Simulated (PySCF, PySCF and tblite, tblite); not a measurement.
# C₃H₆O₂: conformers and averaged spectra

Aim: find the conformers of C₃H₆O₂ (`CCC(=O)O`), weigh them, and average their properties.

Computed with tblite 0.8.0 (tight binding) and PySCF 2.14.0 (DFT, with response routines of our own); each step states its level. Atoms count from 0 throughout.

### 1 The molecule as given

11 atoms, charge 0, multiplicity 1; geometry from: MMFF94s geometry.

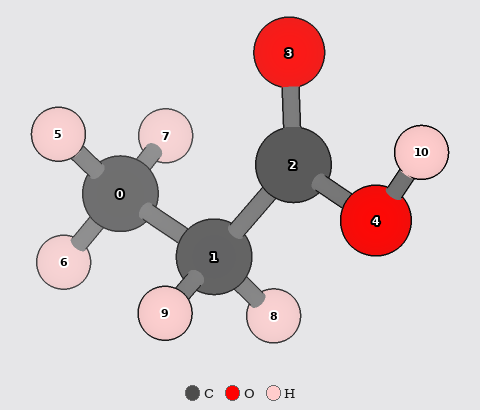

The starting geometry (carbon dark grey, oxygen red, hydrogen pink), atoms numbered.

### 2 GFN2-xTB relaxation, conformer 1

Job settings and geometry (Å):

```
{"job": {"xc": "GFN2-xTB", "basis": "xTB", "kind": "relax"}, "charge": 0, "multiplicity": 1}
C     -1.392800     0.337300     0.175300
C     -0.258500    -0.503200    -0.352100
C      1.088900     0.133600    -0.078700
O      1.295600     1.210000     0.460000
O      2.097600    -0.617200    -0.534900
H     -1.322300     0.496800     1.254000
H     -2.358300    -0.146800    -0.028800
H     -1.406000     1.328600    -0.300700
H     -0.360100    -0.654100    -1.421000
H     -0.273600    -1.485400     0.157100
H      2.895000    -0.097000    -0.317200
```

Run with:

```console
$ OMP_NUM_THREADS=1 python ens_run.py task.json out
```

This one command runs the whole study; its stages follow in the order run.

Log:

```text
step      E/eV     max force
  0    -479.49753    1.584
  1    -479.52301    1.731
  2    -479.54244    0.400
  3    -479.54815    0.289
  4    -479.55608    0.197
  5    -479.55891    0.186
  6    -479.56191    0.122
  7    -479.56322    0.083
  8    -479.56394    0.066
  9    -479.56427    0.040
 10    -479.56427    0.040
 11    -479.56438    0.029
 12    -479.56452    0.057
 13    -479.56458    0.051
 14    -479.56467    0.047
 15    -479.56480    0.015
 16    -479.56482    0.015
 17    -479.56486    0.020
 18    -479.56489    0.019
 19    -479.56491    0.016
 20    -479.56493    0.014
 21    -479.56494    0.016
 22    -479.56495    0.013
 23    -479.56497    0.016
 24    -479.56498    0.012
 25    -479.56499    0.012
 26    -479.56500    0.009
 27    -479.56500    0.006
 28    -479.56500    0.005
 29    -479.56501    0.004
```

Gain 0.067 eV; displacement 0.04 Å root mean square.

**GFN2-xTB relaxation, conformer 2**

Job settings and geometry (Å):

```
{"job": {"xc": "GFN2-xTB", "basis": "xTB", "kind": "relax"}, "charge": 0, "multiplicity": 1}
C     -1.260100     0.482500    -0.105900
C     -0.308400    -0.614800     0.264500
C      1.123400    -0.133700     0.239100
O      1.790600     0.204700     1.186800
O      1.607900    -0.062300    -1.006700
H     -2.306200     0.127100    -0.048500
H     -1.085300     0.839000    -1.130000
H     -1.157300     1.350000     0.569100
H     -0.398900    -1.483400    -0.394300
H     -0.518500    -0.980300     1.291600
H      2.518400     0.273800    -0.891700
```

Log:

```text
step      E/eV     max force
  0    -479.47987    1.486
  1    -479.52151    0.424
  2    -479.52613    0.444
  3    -479.53301    0.287
  4    -479.54129    0.214
  5    -479.54323    0.167
  6    -479.54552    0.088
  7    -479.54608    0.068
  8    -479.54654    0.051
  9    -479.54680    0.039
 10    -479.54680    0.038
 11    -479.54690    0.036
 12    -479.54714    0.064
 13    -479.54725    0.052
 14    -479.54741    0.066
 15    -479.54775    0.040
 16    -479.54783    0.033
 17    -479.54793    0.029
 18    -479.54799    0.029
 19    -479.54806    0.025
 20    -479.54811    0.020
 21    -479.54816    0.017
 22    -479.54819    0.022
 23    -479.54822    0.020
 24    -479.54826    0.017
 25    -479.54829    0.018
 26    -479.54832    0.019
 27    -479.54836    0.022
 28    -479.54840    0.023
 29    -479.54843    0.015
 30    -479.54845    0.008
 31    -479.54845    0.006
 32    -479.54846    0.006
 33    -479.54846    0.009
 34    -479.54847    0.007
 35    -479.54847    0.005
 36    -479.54847    0.004
 37    -479.54847    0.006
 38    -479.54848    0.010
 39    -479.54849    0.012
 40    -479.54849    0.010
 41    -479.54850    0.006
 42    -479.54851    0.008
 43    -479.54852    0.014
 44    -479.54853    0.014
 45    -479.54853    0.008
 46    -479.54854    0.006
 47    -479.54854    0.006
 48    -479.54854    0.007
 49    -479.54855    0.007
 50    -479.54855    0.003
```

Relaxing gained 0.069 eV and moved the atoms by 0.04 Å on average (rms).

### 3 DFT optimisation, start 1: PBE0-D3(BJ)/def2-SVP

Job settings and geometry (Å):

```
{"job": {"kind": "geom", "xc": "PBE0", "basis": "def2-SVP", "d3": "d3bj", "grid": 1, "maxiter": 40}, "charge": 0, "multiplicity": 1}
C     -1.416116     0.346658     0.178493
C     -0.256869    -0.494506    -0.335326
C      1.075739     0.158666    -0.072263
O      1.331476     0.917735     0.821041
O      1.990528    -0.212603    -0.982947
H     -1.325526     0.497458     1.250842
H     -2.361920    -0.146088    -0.029954
H     -1.413348     1.322620    -0.299383
H     -0.337029    -0.658620    -1.412180
H     -0.242498    -1.477430     0.140511
H      2.881364    -0.174545    -0.600732
```

Log:

```text
step      E/eV     max force
  0     -7290.05760   0.9490
  1     -7290.17157   1.4161
  2     -7290.17657   0.6377
  3     -7290.19837   0.5085
  4     -7290.19648   1.0864
  5     -7290.21107   0.2008
  6     -7290.21198   0.2164
  7     -7290.21189   0.5786
  8     -7290.21477   0.0761
  9     -7290.21559   0.1045
 10     -7290.21637   0.5312
 11     -7290.21754   0.1047
 12     -7290.21860   0.0992
 13     -7290.21871   0.5274
 14     -7290.22022   0.1424
 15     -7290.22102   0.1030
 16     -7290.22043   0.5253
 17     -7290.22218   0.0516
 18     -7290.22240   0.0173
```

Run time: 52 s. Hardware: 1 thread of Arm Neoverse V2, shared host; peak memory 0.39 GiB.

Gain 0.165 eV; displacement 0.19 Å root mean square.

### 4 DFT optimisation, start 2: PBE0-D3(BJ)/def2-SVP

Job settings and geometry (Å):

```
{"job": {"kind": "geom", "xc": "PBE0", "basis": "def2-SVP", "d3": "d3bj", "grid": 1, "maxiter": 40}, "charge": 0, "multiplicity": 1}
C     -1.258365     0.491030    -0.105292
C     -0.303175    -0.636949     0.291523
C      1.114907    -0.127667     0.262745
O      1.754711     0.225054     1.215720
O      1.601248    -0.081406    -0.985144
H     -2.284415     0.133687    -0.079127
H     -1.034999     0.838472    -1.110969
H     -1.163592     1.327153     0.583532
H     -0.394682    -1.463072    -0.413834
H     -0.528068    -0.982714     1.300172
H      2.568446    -0.155430    -0.975446
```

Log:

```text
step      E/eV     max force
  0     -7289.99256   0.9081
  1     -7290.10285   0.9913
  2     -7290.14082   0.9392
  3     -7290.11916   1.4833
  4     -7290.15506   0.3165
  5     -7290.16013   0.2534
  6     -7290.16085   0.1985
  7     -7290.16227   0.2520
  8     -7290.16251   0.0644
  9     -7290.16292   0.0798
 10     -7290.16348   0.2076
 11     -7290.16404   0.4142
 12     -7290.16504   0.4165
 13     -7290.16777   0.2432
 14     -7290.16833   0.2033
 15     -7290.15608   1.1589
 16     -7290.16924   0.0531
 17     -7290.16958   0.0327
 18     -7290.16972   0.0407
 19     -7290.16976   0.0094
```

Wall time 55 s (1 thread of Arm Neoverse V2, shared host); peak memory 0.39 GiB.

The energy fell by 0.177 eV, and the atoms moved 0.28 Å (root mean square).

### 5 Shieldings, conformer 1: WP04/pcSseg-1 in chloroform

Job settings and geometry (Å):

```
{"job": {"xc": "WP04", "basis": "pcSseg-1", "solvent": "chloroform", "kind": "nmr", "pop": true}, "charge": 0, "multiplicity": 1}
C     -1.408331     0.329813     0.220249
C     -0.270707    -0.461298    -0.391897
C      1.079324     0.147871    -0.127030
O      1.288059     1.120966     0.548456
O      2.062815    -0.530753    -0.736663
H     -1.285008     0.417697     1.308993
H     -2.374606    -0.153356     0.017474
H     -1.440922     1.351476    -0.184681
H     -0.376992    -0.566214    -1.484479
H     -0.237279    -1.495892    -0.009269
H      2.889448    -0.080963    -0.503051
```

Log:

```text
coarse grid: 9152 points
cycle   1  E = -273.9167207823  dE =  6.889e-01  |g| = 1.299e+00  |ddm| = 2.883e+00
cycle   2  E = -273.2775674077  dE =  6.392e-01  |g| = 2.217e+00  |ddm| = 2.190e+00
cycle   3  E = -274.1714235078  dE = -8.939e-01  |g| = 4.459e-01  |ddm| = 1.688e+00
cycle   4  E = -274.2075448183  dE = -3.612e-02  |g| = 1.315e-01  |ddm| = 3.194e-01
cycle   5  E = -274.2099213983  dE = -2.377e-03  |g| = 4.798e-02  |ddm| = 8.304e-02
cycle   6  E = -274.2104212812  dE = -4.999e-04  |g| = 7.527e-03  |ddm| = 3.552e-02
cycle   7  E = -274.2104321941  dE = -1.091e-05  |g| = 2.541e-03  |ddm| = 5.784e-03
cycle   8  E = -274.2104335585  dE = -1.364e-06  |g| = 4.039e-04  |ddm| = 2.105e-03
final grid: 88272 points
cycle   9  E = -274.2830022174  dE = -4.101e-05  |g| = 8.367e-03  |ddm| = 2.173e-02
cycle  10  E = -274.2829756613  dE =  2.656e-05  |g| = 1.444e-02  |ddm| = 1.387e-02
cycle  11  E = -274.2830159856  dE = -4.032e-05  |g| = 2.292e-03  |ddm| = 9.039e-03
cycle  12  E = -274.2830169791  dE = -9.936e-07  |g| = 3.597e-04  |ddm| = 1.451e-03
cycle  13  E = -274.2830169933  dE = -1.412e-08  |g| = 2.092e-04  |ddm| = 2.779e-04
cycle  14  E = -274.2830170012  dE = -7.965e-09  |g| = 2.429e-05  |ddm| = 1.230e-04
cycle  15  E = -274.2830170013  dE = -1.128e-10  |g| = 6.606e-06  |ddm| = 1.952e-05
converged SCF energy = -274.2830170013

GIAO shielding tensors (ppm)
atom      isotropic    diamagn.    paramagn.     s11        s22        s33       span
  0 C      160.744     247.286     -86.543    153.781    158.892    169.558     15.777
  1 C      142.565     250.987    -108.422    127.491    134.193    166.011     38.519
  2 C      -10.022     252.271    -262.294   -112.547     21.861     60.619    173.165
  3 O      -85.778     406.119    -491.897   -337.385   -199.259    279.309    616.694
  4 O      113.041     393.983    -280.943    -53.938    145.922    247.137    301.074
  5 H       30.328      30.430      -0.102     26.751     28.515     35.717      8.966
  6 H       30.583      28.473       2.110     26.460     28.295     36.994     10.534
  7 H       30.412      30.084       0.329     26.904     28.464     35.869      8.965
  8 H       29.173      29.940      -0.767     24.967     29.040     33.513      8.546
  9 H       29.171      30.207      -1.036     25.053     28.901     33.558      8.505
 10 H       25.045      29.583      -4.538     20.321     21.779     33.036     12.714
```

It took 7.5 s on 1 thread of Arm Neoverse V2, shared host; peak memory 0.58 GiB.

This run: HOMO -9.32 eV, LUMO -2.11 eV; dipole 2.00 D.

### 6 Single-point energy, conformer 1: B3LYP/def2-TZVP in chloroform

The job, as its differences from that of step 5:

```diff
@@ -1,2 +1,2 @@
-{"job": {"xc": "WP04", "basis": "pcSseg-1", "solvent": "chloroform", "kind": "nmr", "pop": true}, "charge": 0, "multiplicity": 1}
+{"job": {"xc": "B3LYP", "basis": "def2-TZVP", "solvent": "chloroform", "kind": "sp"}, "charge": 0, "multiplicity": 1}
 C     -1.408331     0.329813     0.220249
```

Log:

```text
coarse grid: 9152 points
cycle   1  E = -268.3482281242  dE =  6.780e-01  |g| = 1.004e+00  |ddm| = 2.427e+00
cycle   2  E = -267.9694487177  dE =  3.788e-01  |g| = 1.758e+00  |ddm| = 2.472e+00
cycle   3  E = -268.5134019201  dE = -5.440e-01  |g| = 2.830e-01  |ddm| = 1.936e+00
cycle   4  E = -268.5273926850  dE = -1.399e-02  |g| = 8.307e-02  |ddm| = 2.340e-01
cycle   5  E = -268.5283554163  dE = -9.627e-04  |g| = 2.729e-02  |ddm| = 6.018e-02
cycle   6  E = -268.5285172126  dE = -1.618e-04  |g| = 4.674e-03  |ddm| = 2.070e-02
cycle   7  E = -268.5285215795  dE = -4.367e-06  |g| = 1.080e-03  |ddm| = 3.599e-03
final grid: 88272 points
cycle   8  E = -268.5249298338  dE = -5.024e-05  |g| = 6.006e-03  |ddm| = 4.129e-02
cycle   9  E = -268.5249201411  dE =  9.693e-06  |g| = 9.224e-03  |ddm| = 9.242e-03
cycle  10  E = -268.5249372811  dE = -1.714e-05  |g| = 1.773e-03  |ddm| = 6.404e-03
cycle  11  E = -268.5249378303  dE = -5.492e-07  |g| = 3.093e-04  |ddm| = 1.415e-03
cycle  12  E = -268.5249378468  dE = -1.645e-08  |g| = 1.345e-04  |ddm| = 2.549e-04
cycle  13  E = -268.5249378496  dE = -2.820e-09  |g| = 3.387e-05  |ddm| = 9.332e-05
cycle  14  E = -268.5249378498  dE = -1.904e-10  |g| = 4.476e-06  |ddm| = 2.092e-05
converged SCF energy = -268.5249378498
```

Wall time 6.8 s (1 thread of Arm Neoverse V2, shared host); peak memory 0.81 GiB.

This run: HOMO -7.91 eV, LUMO 0.01 eV; dipole 2.02 D.

### 7 Shieldings, conformer 2: WP04/pcSseg-1 in chloroform

Job settings and geometry (Å):

```
{"job": {"xc": "WP04", "basis": "pcSseg-1", "solvent": "chloroform", "kind": "nmr", "pop": false}, "charge": 0, "multiplicity": 1}
C     -1.235771     0.476685    -0.185398
C     -0.317956    -0.608008     0.362757
C      1.147006    -0.273368     0.273398
O      1.939212    -0.346758     1.175131
O      1.502929     0.118722    -0.961070
H     -2.288451     0.169271    -0.104612
H     -1.017229     0.681084    -1.242986
H     -1.117770     1.417929     0.372824
H     -0.466730    -1.544171    -0.202913
H     -0.526933    -0.828389     1.418225
H      2.453709     0.305160    -0.921477
```

Log:

```text
coarse grid: 9152 points
cycle   1  E = -273.9182053254  dE =  6.800e-01  |g| = 1.295e+00  |ddm| = 2.869e+00
cycle   2  E = -273.3065166528  dE =  6.117e-01  |g| = 2.191e+00  |ddm| = 2.047e+00
cycle   3  E = -274.1727691047  dE = -8.663e-01  |g| = 4.283e-01  |ddm| = 1.539e+00
cycle   4  E = -274.2061225068  dE = -3.335e-02  |g| = 1.341e-01  |ddm| = 3.091e-01
cycle   5  E = -274.2086913466  dE = -2.569e-03  |g| = 4.723e-02  |ddm| = 8.512e-02
cycle   6  E = -274.2091697728  dE = -4.784e-04  |g| = 7.305e-03  |ddm| = 3.441e-02
cycle   7  E = -274.2091797039  dE = -9.931e-06  |g| = 2.592e-03  |ddm| = 5.537e-03
final grid: 88272 points
cycle   8  E = -274.2814475547  dE = -3.279e-05  |g| = 1.181e-02  |ddm| = 2.164e-02
cycle   9  E = -274.2813892285  dE =  5.833e-05  |g| = 2.105e-02  |ddm| = 1.977e-02
cycle  10  E = -274.2814741903  dE = -8.496e-05  |g| = 3.434e-03  |ddm| = 1.315e-02
cycle  11  E = -274.2814764404  dE = -2.250e-06  |g| = 3.748e-04  |ddm| = 2.022e-03
cycle  12  E = -274.2814764545  dE = -1.407e-08  |g| = 2.273e-04  |ddm| = 2.815e-04
cycle  13  E = -274.2814764643  dE = -9.798e-09  |g| = 1.597e-05  |ddm| = 1.320e-04
cycle  14  E = -274.2814764643  dE = -4.934e-11  |g| = 2.687e-06  |ddm| = 1.295e-05
converged SCF energy = -274.2814764643

GIAO shielding tensors (ppm)
atom      isotropic    diamagn.    paramagn.     s11        s22        s33       span
  0 C      158.145     247.458     -89.314    146.990    156.959    170.485     23.494
  1 C      139.265     248.947    -109.682    121.954    133.768    162.073     40.119
  2 C       -9.183     251.191    -260.374   -111.593     19.708     64.336    175.929
  3 O      -93.602     403.694    -497.296   -319.548   -205.520    244.261    563.809
  4 O      111.861     395.679    -283.818    -56.815    154.404    237.994    294.808
  5 H       30.335      28.383       1.952     26.578     27.793     36.633     10.055
  6 H       30.047      30.148      -0.101     26.068     29.134     34.940      8.872
  7 H       30.361      29.971       0.389     26.899     28.457     35.725      8.826
  8 H       29.099      29.243      -0.145     26.347     27.630     33.319      6.972
  9 H       29.456      30.139      -0.683     25.394     29.067     33.908      8.514
 10 H       25.105      29.989      -4.884     20.514     22.075     32.725     12.211
```

Wall time 6.4 s (1 thread of Arm Neoverse V2, shared host); peak memory 0.6 GiB.

In short: HOMO -9.25 eV, LUMO -2.17 eV; dipole 2.21 D.

### 8 Single-point energy, conformer 2: B3LYP/def2-TZVP in chloroform

The job, as its differences from that of step 7:

```diff
@@ -1,2 +1,2 @@
-{"job": {"xc": "WP04", "basis": "pcSseg-1", "solvent": "chloroform", "kind": "nmr", "pop": false}, "charge": 0, "multiplicity": 1}
+{"job": {"xc": "B3LYP", "basis": "def2-TZVP", "solvent": "chloroform", "kind": "sp"}, "charge": 0, "multiplicity": 1}
 C     -1.235771     0.476685    -0.185398
```

Log:

```text
coarse grid: 9152 points
cycle   1  E = -268.3494323126  dE =  6.686e-01  |g| = 1.001e+00  |ddm| = 2.415e+00
cycle   2  E = -267.9819259956  dE =  3.675e-01  |g| = 1.743e+00  |ddm| = 2.491e+00
cycle   3  E = -268.5135485210  dE = -5.316e-01  |g| = 2.748e-01  |ddm| = 1.968e+00
cycle   4  E = -268.5267639143  dE = -1.322e-02  |g| = 8.501e-02  |ddm| = 2.027e-01
cycle   5  E = -268.5278130857  dE = -1.049e-03  |g| = 2.670e-02  |ddm| = 6.147e-02
cycle   6  E = -268.5279666191  dE = -1.535e-04  |g| = 4.540e-03  |ddm| = 2.109e-02
cycle   7  E = -268.5279706180  dE = -3.999e-06  |g| = 1.133e-03  |ddm| = 3.066e-03
final grid: 88272 points
cycle   8  E = -268.5234277746  dE = -5.053e-05  |g| = 5.936e-03  |ddm| = 4.134e-02
cycle   9  E = -268.5234174234  dE =  1.035e-05  |g| = 9.315e-03  |ddm| = 9.061e-03
cycle  10  E = -268.5234349275  dE = -1.750e-05  |g| = 1.740e-03  |ddm| = 6.560e-03
cycle  11  E = -268.5234354556  dE = -5.281e-07  |g| = 3.232e-04  |ddm| = 1.363e-03
cycle  12  E = -268.5234354728  dE = -1.721e-08  |g| = 1.353e-04  |ddm| = 2.177e-04
cycle  13  E = -268.5234354757  dE = -2.841e-09  |g| = 3.162e-05  |ddm| = 8.524e-05
cycle  14  E = -268.5234354758  dE = -1.767e-10  |g| = 3.895e-06  |ddm| = 2.012e-05
converged SCF energy = -268.5234354758
```

Run time: 6.9 s. Hardware: 1 thread of Arm Neoverse V2, shared host; peak memory 0.82 GiB.

Key values: HOMO -7.83 eV, LUMO -0.09 eV; dipole 2.21 D.

### 9 Couplings, conformer 1: B3LYP/pcJ-1

Job settings and geometry (Å):

```
{"job": {"xc": "B3LYP", "basis": "pcJ-1", "kind": "j"}, "charge": 0, "multiplicity": 1}
C     -1.408331     0.329813     0.220249
C     -0.270707    -0.461298    -0.391897
C      1.079324     0.147871    -0.127030
O      1.288059     1.120966     0.548456
O      2.062815    -0.530753    -0.736663
H     -1.285008     0.417697     1.308993
H     -2.374606    -0.153356     0.017474
H     -1.440922     1.351476    -0.184681
H     -0.376992    -0.566214    -1.484479
H     -0.237279    -1.495892    -0.009269
H      2.889448    -0.080963    -0.503051
```

Log:

```text
coarse grid: 9152 points
cycle   1  E = -268.1781030743  dE =  6.663e-01  |g| = 1.001e+00  |ddm| = 2.578e+00
cycle   2  E = -267.7529869325  dE =  4.251e-01  |g| = 1.824e+00  |ddm| = 1.903e+00
cycle   3  E = -268.3363937665  dE = -5.834e-01  |g| = 3.509e-01  |ddm| = 1.433e+00
cycle   4  E = -268.3580610111  dE = -2.167e-02  |g| = 8.954e-02  |ddm| = 2.522e-01
cycle   5  E = -268.3591602259  dE = -1.099e-03  |g| = 2.893e-02  |ddm| = 5.441e-02
cycle   6  E = -268.3593422711  dE = -1.820e-04  |g| = 5.899e-03  |ddm| = 2.221e-02
cycle   7  E = -268.3593492803  dE = -7.009e-06  |g| = 1.333e-03  |ddm| = 4.370e-03
final grid: 88272 points
cycle   8  E = -268.4185147679  dE = -1.316e-04  |g| = 6.951e-03  |ddm| = 1.564e-02
cycle   9  E = -268.4185003515  dE =  1.442e-05  |g| = 1.088e-02  |ddm| = 1.133e-02
cycle  10  E = -268.4185229441  dE = -2.259e-05  |g| = 2.213e-03  |ddm| = 7.808e-03
cycle  11  E = -268.4185237106  dE = -7.665e-07  |g| = 7.873e-04  |ddm| = 1.720e-03
cycle  12  E = -268.4185238271  dE = -1.165e-07  |g| = 1.981e-04  |ddm| = 5.113e-04
cycle  13  E = -268.4185238337  dE = -6.544e-09  |g| = 1.881e-05  |ddm| = 1.033e-04
cycle  14  E = -268.4185238337  dE = -5.821e-11  |g| = 3.618e-06  |ddm| = 1.308e-05
converged SCF energy = -268.4185238337

Indirect spin-spin couplings (Hz)
  i      j    bonds     total        FC       PSO       DSO        SD
  0 C    1 C    1     40.247    40.370    -0.308     0.185         -
  0 C    2 C    2     -0.873    -0.758    -0.158     0.043         -
  0 C    3 O    3     -1.184    -1.330     0.147    -0.001         -
  0 C    4 O    3     -2.318    -2.349    -0.015     0.047         -
  0 C    5 H    1    136.181   134.476     1.073     0.633         -
  0 C    6 H    1    132.778   130.951     1.244     0.584         -
  0 C    7 H    1    135.519   133.791     1.097     0.631         -
  0 C    8 H    2     -2.958    -2.976     0.247    -0.229         -
  0 C    9 H    2     -3.344    -3.362     0.242    -0.224         -
  0 C   10 H    4      1.652     1.703     0.413    -0.464         -
  1 C    2 C    1     58.802    60.321    -1.836     0.318         -
  1 C    3 O    2     -1.676    -2.824     1.109     0.039         -
  1 C    4 O    2    -19.273   -19.721     0.448     0.000         -
  1 C    5 H    2     -4.802    -4.861     0.208    -0.150         -
  1 C    6 H    2     -2.071    -2.098     0.201    -0.173         -
  1 C    7 H    2     -4.618    -4.665     0.199    -0.152         -
  1 C    8 H    1    132.097   130.254     0.947     0.895         -
  1 C    9 H    1    130.877   129.003     0.978     0.896         -
  1 C   10 H    3      7.086     7.226     0.623    -0.763         -
  2 C    3 O    1     30.647    16.699    14.054    -0.105         -
  2 C    4 O    1     33.600    26.874     6.866    -0.141         -
  2 C    5 H    3      2.258     2.447    -0.301     0.113         -
  2 C    6 H    3     13.688    13.715     0.298    -0.325         -
  2 C    7 H    3      2.175     2.326    -0.266     0.115         -
  2 C    8 H    2     -7.171    -7.146    -0.191     0.166         -
  2 C    9 H    2     -7.330    -7.347    -0.164     0.180         -
  2 C   10 H    2     -6.246    -4.652    -1.186    -0.408         -
  3 O    6 H    4     -0.353    -0.407    -0.159     0.212         -
  3 O    8 H    3     -1.353    -1.557    -0.081     0.285         -
  3 O    9 H    3     -1.269    -1.427    -0.107     0.266         -
  3 O   10 H    3      1.595    -0.859     2.448     0.006         -
  4 O    5 H    4      0.336     0.300    -0.139     0.175         -
  4 O    6 H    4     -1.278    -1.267    -0.193     0.182         -
  4 O    7 H    4      0.311     0.280    -0.133     0.164         -
  4 O    8 H    3      0.067    -0.030     0.135    -0.039         -
  4 O    9 H    3      0.471     0.381     0.105    -0.015         -
  4 O   10 H    1    -74.413   -63.847   -10.219    -0.347         -
  5 H    6 H    2    -13.786   -13.859     2.687    -2.615         -
  5 H    7 H    2    -15.045   -15.142     2.433    -2.336         -
  5 H    8 H    3     17.287    17.366     2.719    -2.799         -
  5 H    9 H    3      4.238     4.338     0.454    -0.553         -
  5 H   10 H    5     -0.275    -0.127     1.313    -1.460         -
  6 H    7 H    2    -13.806   -13.879     2.682    -2.610         -
  6 H    8 H    3      3.690     3.795     0.453    -0.557         -
  6 H    9 H    3      4.039     4.143     0.423    -0.527         -
  6 H   10 H    5      0.646     0.759     1.635    -1.748         -
  7 H    8 H    3      4.345     4.446     0.447    -0.547         -
  7 H    9 H    3     17.224    17.305     2.719    -2.800         -
  7 H   10 H    5     -0.261    -0.116     1.296    -1.440         -
  8 H    9 H    2    -21.499   -21.678     1.946    -1.768         -
  8 H   10 H    4     -0.339    -0.152     2.455    -2.642         -
  9 H   10 H    4     -0.657    -0.469     2.372    -2.559         -
```

Run time: 14 s. Hardware: 1 thread of Arm Neoverse V2, shared host; peak memory 0.84 GiB.

In short: HOMO -7.83 eV, LUMO 0.05 eV; dipole 1.58 D.

(Continued in part 2 of 2.)
